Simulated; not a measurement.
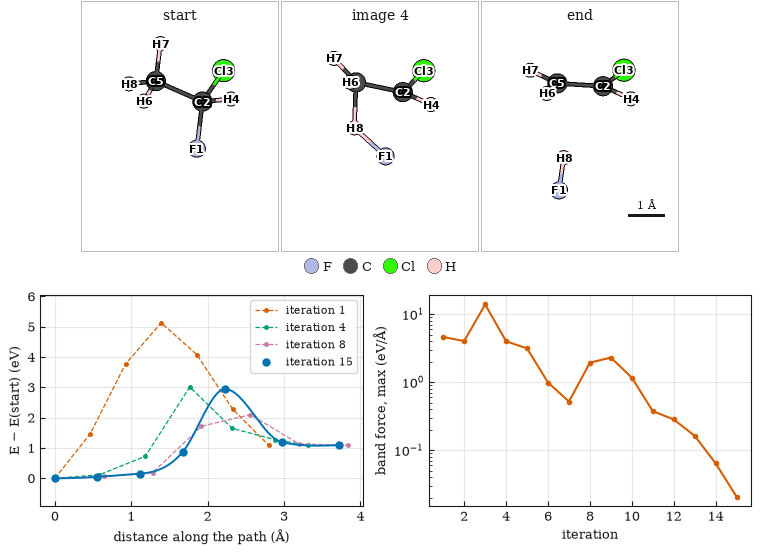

NEB run on C$_{2}$H$_{4}$ClF. Images are numbered from 0 (start) to 6 (end). The plot follows the band through its iterations. A ball-and-stick model, seen at a tilt.

Method: RKS PBE0-D4/def2-SVP. Run with 5 movable images; climbing image.

Judge this run.

The run is converged, with reservations. The band converged in 15 iterations. The largest component of the band force went from 4.6 to 0.021 eV/Å. The climbing image converged on the top of the path. Its curvatures weren't checked. The largest force component is 0.47 eV/Å at the start and 0.30 eV/Å at the end; unless such forces sit on atoms held in place, that end is no minimum, and the barrier measured from it can be far off. The first iteration put the highest image at 5.13 eV. Forward barrier 2.94 eV, backward barrier 1.85 eV, with image 4 at the top; the reaction energy is +1.09 eV.

Cost: 2.1 min on 2 threads of Arm Neoverse V2 (shared host).
